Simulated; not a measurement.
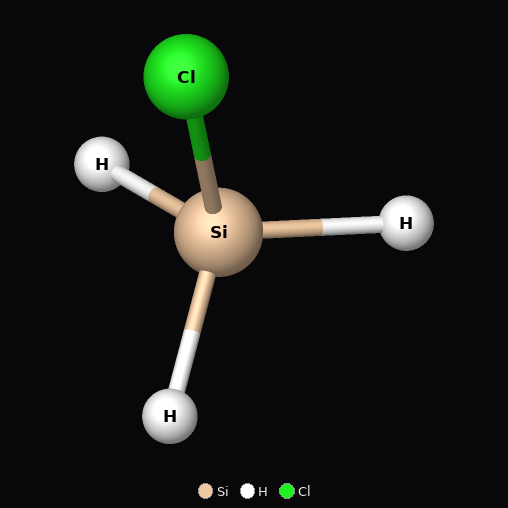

Harmonic vibrations computed with RKS PBE0-D4/def2-TZVP at a stationary point of the same level.

Is this a minimum or a saddle point?

A minimum: no imaginary frequency, and the lowest mode lies at 552 cm⁻¹.

List the wavenumbers.

9 modes: 552, 656, 656, 944, 947, 947, 2247, 2260, 2260 cm⁻¹.

Timing: the PBE0-D4/def2-TZVP vibrational analysis behind this (5 atoms in its input) took 6 s of wall time on 4 threads of Arm Neoverse V2. The host was shared, so the time is rough. The program was a development build.
